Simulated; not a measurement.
## Nudged elastic band, with input and output: AlHCl2

System: AlHCl2.
Method: RKS PBE-D4/def2-SVPD.

It belongs to a series of runs on one base structure; here: band between the two ends. Figures and captions count atoms from 1; the log counts them from 0 in places.

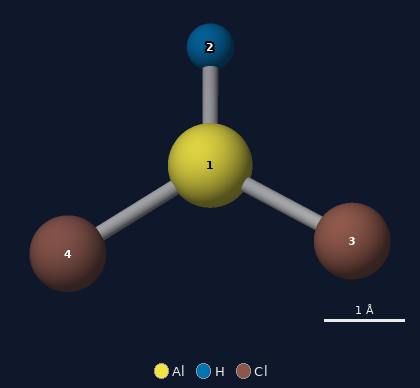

**Figure 1.** The structure as given in the input (ball-and-stick view, seen at a tilt; atoms are numbered from 1 in the order of the input). Sticks mark near contacts.

The input
```yaml
crystal:
  periodic: [false, false, false]
  atoms:
    - { symbol: Al, position_ang: [0.319351, 0.0, 0.34786] }
    - { symbol: H, position_ang: [0.088316, 0.0, 1.903927] }
    - { symbol: Cl, position_ang: [2.273927, 0.0, -0.46383] }
    - { symbol: Cl, position_ang: [-1.314794, 0.0, -0.998757] }
basis:
  gaussian: { orbitals: def2-SVPD }
hamiltonian:
  xc: pbe
  dispersion: d4
neb:
  order_check: false
  images: 6
  f_tol: 0.05
  max_iterations: 60
  climbing: false
  final_atoms:
    - { symbol: Al, position_ang: [-0.59713761, -0.00041452, -0.19612971] }
    - { symbol: H, position_ang: [1.66738004, 0.00016975, 0.75162049] }
    - { symbol: Cl, position_ang: [2.89407795, 0.00012239, 1.26014663] }
    - { symbol: Cl, position_ang: [-2.59752038, 0.00012238, -1.02643741] }
  initial_path:
    images:
      - { positions_ang: [[0.319351, 0.0, 0.34786], [0.088316, 0.0, 1.903927], [2.273927, 0.0, -0.46383], [-1.314794, 0.0, -0.998757]] }
      - { positions_ang: [[0.22830641, 0.0, 0.24812895], [0.31884795, 0.0, 1.79267691], [2.30923501, 0.0, -0.21735848], [-1.48958936, 0.0, -1.03424738]] }
      - { positions_ang: [[0.13726182, 0.0, 0.1483979], [0.54937989, 0.0, 1.68142682], [2.34454301, 0.0, 0.02911304], [-1.66438473, 0.0, -1.06973776]] }
      - { positions_ang: [[0.04621723, 0.0, 0.04866684], [0.77991184, 0.0, 1.57017673], [2.37985102, 0.0, 0.27558456], [-1.83918009, 0.0, -1.10522814]] }
      - { positions_ang: [[-0.08470971, -5.922e-05, -0.02904597], [1.00549241, 2.425e-05, 1.40556152], [2.46844401, 1.748e-05, 0.52186693], [-2.02242672, 1.748e-05, -1.10918248]] }
      - { positions_ang: [[-0.25551901, -0.00017765, -0.08474055], [1.22612162, 7.275e-05, 1.18758117], [2.61032199, 5.245e-05, 0.76796016], [-2.2141246, 5.245e-05, -1.08160079]] }
      - { positions_ang: [[-0.42632831, -0.00029609, -0.14043513], [1.44675083, 0.00012125, 0.96960083], [2.75219997, 8.742e-05, 1.0140534], [-2.40582249, 8.742e-05, -1.0540191]] }
      - { positions_ang: [[-0.59713761, -0.00041452, -0.19612971], [1.66738004, 0.00016975, 0.75162049], [2.89407795, 0.00012239, 1.26014663], [-2.59752038, 0.00012238, -1.02643741]] }
```

Launched with:
```bash
dft run input.yaml --threads 2 --pin off --max-ram 3072MiB --backend cpu --events-out ev --progress --plain --runs-dir out
```

Output
```
Engine: dft, aarch64-unknown-linux-gnu
Functional definition: PBE
  parameter kappa = 0.804
  parameter beta = 0.06672455060314922
  exchange = pbe_x(kappa = kappa, mu = beta*pi^2/3)
  correlation = pbe_c(beta = beta)
845 factors; their error is unknown
mean field evaluation 1: about -31637.1991 eV, gradient 2.1e1 eV
mean field evaluation 2: about -31636.5426 eV, gradient 2.7e1 eV
mean field evaluation 4: about -31638.4939 eV, gradient 7.7e-1 eV
mean field evaluation 8: about -31638.4547 eV, gradient 1.2e-2 eV
mean field -31638.45475001 eV, -1162.6917667482 hartree, gradient 3.6e-5 eV, S^2 0.000000; 0 other end points of the search recorded, 0 dependent functions left out
the calculation of the forces begins
reference -31638.45479512 eV, -1162.6917684056 hartree; 24, 24 occupied and 62, 62 virtual orbitals, 845 factors
845 factors; their error is unknown
mean field evaluation 16: about -31632.2066 eV, gradient 3.8e1 eV
mean field -31636.53596943 eV, -1162.6212528624 hartree, gradient 6.5e-5 eV, S^2 0.000000; 0 other end points of the search recorded, 0 dependent functions left out
[... from here on the field's lines of each further geometry are left out, up to the last ...]
NEB iter   1: max|band force component| = 1.082e0 eV/Å  barrier→ = 3.0515 eV  barrier← = 1.1307 eV  Δτ_max = 0.2000 Å  (210 SCF iters)
NEB iter   2: max|band force component| = 9.924e-1 eV/Å  barrier→ = 2.8008 eV  barrier← = 0.8801 eV  Δτ_max = 0.1960 Å  (180 SCF iters)
NEB iter   3: max|band force component| = 1.079e0 eV/Å  barrier→ = 2.6072 eV  barrier← = 0.6865 eV  Δτ_max = 0.0994 Å  (184 SCF iters)
NEB iter   4: max|band force component| = 6.388e-1 eV/Å  barrier→ = 2.5357 eV  barrier← = 0.6150 eV  Δτ_max = 0.0993 Å  (165 SCF iters)
NEB iter   5: max|band force component| = 5.938e-1 eV/Å  barrier→ = 2.5460 eV  barrier← = 0.6253 eV  Δτ_max = 0.0988 Å  (172 SCF iters)
NEB iter   6: max|band force component| = 6.829e-1 eV/Å  barrier→ = 2.5508 eV  barrier← = 0.6301 eV  Δτ_max = 0.0990 Å  (170 SCF iters)
NEB iter   7: max|band force component| = 2.969e-1 eV/Å  barrier→ = 2.5266 eV  barrier← = 0.6059 eV  Δτ_max = 0.1934 Å  (173 SCF iters)
NEB iter   8: max|band force component| = 1.818e0 eV/Å  barrier→ = 2.4471 eV  barrier← = 0.5264 eV  Δτ_max = 0.0973 Å  (183 SCF iters)
NEB iter   9: max|band force component| = 4.989e-1 eV/Å  barrier→ = 2.3787 eV  barrier← = 0.4580 eV  Δτ_max = 0.0600 Å  (170 SCF iters)
NEB iter  10: max|band force component| = 3.761e-1 eV/Å  barrier→ = 2.2922 eV  barrier← = 0.3715 eV  Δτ_max = 0.1071 Å  (168 SCF iters)
NEB iter  11: max|band force component| = 2.016e-1 eV/Å  barrier→ = 2.2499 eV  barrier← = 0.3292 eV  Δτ_max = 0.0527 Å  (164 SCF iters)
NEB iter  12: max|band force component| = 8.751e-2 eV/Å  barrier→ = 2.2697 eV  barrier← = 0.3490 eV  Δτ_max = 0.0136 Å  (167 SCF iters)
NEB iter  13: max|band force component| = 6.750e-2 eV/Å  barrier→ = 2.2703 eV  barrier← = 0.3496 eV  Δτ_max = 0.0112 Å  (157 SCF iters)
the calculation of the forces begins
reference -31636.51636120 eV, -1162.6205322732 hartree; 24, 24 occupied and 62, 62 virtual orbitals, 845 factors
845 factors; their error is unknown
mean field evaluation 800: about -31636.1750 eV, gradient 6.9e-3 eV
mean field -31636.17503418 eV, -1162.6079887365 hartree, gradient 9.2e-6 eV, S^2 0.000000; 1 other end points of the search recorded, 0 dependent functions left out
the calculation of the forces begins
reference -31636.17507689 eV, -1162.6079903062 hartree; 24, 24 occupied and 62, 62 virtual orbitals, 845 factors
NEB iter  14: max|band force component| = 1.650e-2 eV/Å  barrier→ = 2.2687 eV  barrier← = 0.3480 eV  Δτ_max = 0.0000 Å  (337 SCF iters)
```

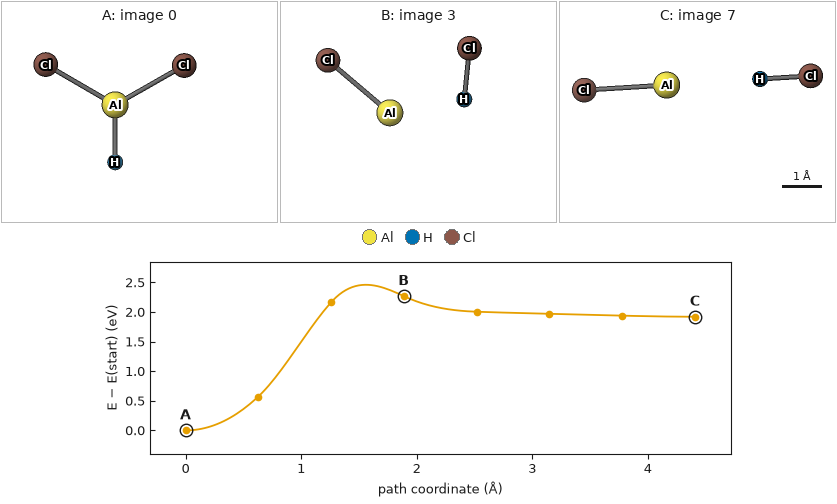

**Figure 2.** Images of the last band (counted from 0; ball-and-stick, seen at a tilt) above the energy along the path; the line is a cubic interpolation that uses the forces. The highest image is number 3, 2.269 eV above the start and 0.348 eV above the end; the end lies 1.921 eV above the start. The path is 4.41 Å long. The band converged in 14 iterations.

```
Total energy: -31636.27483659 eV, -1162.6116564074 hartree
Atom 0 at    -0.625047    -0.000013     0.684469 Å, force    -0.640855    -0.000009     0.208382 eV/Å
Atom 1 at     1.263752    -0.000014     1.304533 Å, force     0.473099     0.000015    -0.430029 eV/Å
Atom 2 at     2.068379     0.000017     0.151292 Å, force     0.237802    -0.000008     0.375488 eV/Å
Atom 3 at    -1.340284     0.000009    -1.351094 Å, force    -0.070046     0.000002    -0.153841 eV/Å
Dipole moment:     0.042456    -0.000005     0.364823 e Å
this run last wrote the band of iteration 14 to [file]
```

The last band as extended XYZ (Å, eV, eV/Å)
```
4
Properties=species:S:1:pos:R:3:forces:R:3 image=0 energy=-31638.54351
Al    0.3194    0.0000    0.3479   -0.0111   0.0000  -0.0108
H     0.0883    0.0000    1.9039   -0.0032   0.0000   0.0130
Cl    2.2739    0.0000   -0.4638    0.0013   0.0000  -0.0067
Cl   -1.3148    0.0000   -0.9988    0.0130   0.0000   0.0045
4
Properties=species:S:1:pos:R:3:forces:R:3 image=1 energy=-31637.97089
Al    0.0685    0.0000    0.3645    0.9863   0.0000  -0.4034
H     0.5440    0.0000    1.8503   -1.1407   0.0000   0.7143
Cl    2.1174    0.0000   -0.2263    0.2391   0.0000  -0.7150
Cl   -1.3631    0.0000   -1.1993   -0.0847   0.0000   0.4041
4
Properties=species:S:1:pos:R:3:forces:R:3 image=2 energy=-31636.37974
Al   -0.2479    0.0000    0.5093    1.3647   0.0000  -0.5559
H     0.9468    0.0000    1.6045   -1.0526   0.0000   1.0084
Cl    2.0346    0.0000   -0.0258   -0.1242   0.0000  -0.7226
Cl   -1.3667    0.0000   -1.2988   -0.1879   0.0000   0.2701
4
Properties=species:S:1:pos:R:3:forces:R:3 image=3 energy=-31636.27479
Al   -0.6250    0.0000    0.6845   -0.6409   0.0000   0.2084
H     1.2638    0.0000    1.3045    0.4731   0.0000  -0.4300
Cl    2.0684    0.0000    0.1513    0.2378   0.0000   0.3755
Cl   -1.3403    0.0000   -1.3511   -0.0700   0.0000  -0.1538
4
Properties=species:S:1:pos:R:3:forces:R:3 image=4 energy=-31636.53821
Al   -0.9304   -0.0001    0.6552   -0.0392   0.0000   0.0014
H     1.4336    0.0000    1.1912    0.0291   0.0000  -0.0177
Cl    2.4577    0.0001    0.3542    0.0448   0.0000   0.0312
Cl   -1.5941    0.0000   -1.4114   -0.0347   0.0000  -0.0149
4
Properties=species:S:1:pos:R:3:forces:R:3 image=5 energy=-31636.57312
Al   -0.8749   -0.0002    0.4707    0.0051   0.0000  -0.0146
H     1.4680   -0.0001    1.0357    0.0044   0.0000  -0.0133
Cl    2.7466    0.0002    0.6810    0.0231   0.0000   0.0276
Cl   -1.9730    0.0001   -1.3983   -0.0326   0.0000   0.0003
4
Properties=species:S:1:pos:R:3:forces:R:3 image=6 energy=-31636.60473
Al   -0.7477   -0.0003    0.1813    0.0099   0.0000  -0.0214
H     1.5666   -0.0001    0.8987    0.0076   0.0000  -0.0095
Cl    2.8919    0.0002    0.9916    0.0098   0.0000   0.0238
Cl   -2.3440    0.0001   -1.2825   -0.0273   0.0000   0.0071
4
Properties=species:S:1:pos:R:3:forces:R:3 image=7 energy=-31636.62280
Al   -0.5971   -0.0004   -0.1961   -0.0012   0.0002   0.0008
H     1.6674    0.0002    0.7516    0.0076  -0.0002   0.0013
Cl    2.8941    0.0001    1.2601   -0.0076   0.0001  -0.0022
Cl   -2.5975    0.0001   -1.0264    0.0012  -0.0001   0.0001
```

Key numbers

- outcome: converged
- highest image above the start: 2.269 eV
- highest image above the end: 0.348 eV
- hardware: 2 threads of Arm Neoverse V1, 24 GiB of memory available, shared host
- wall time: 91 s (CPU time 2.9 min)
- peak memory: 0.15 GiB

Whether the highest image is a saddle point, and of what order, was not checked.
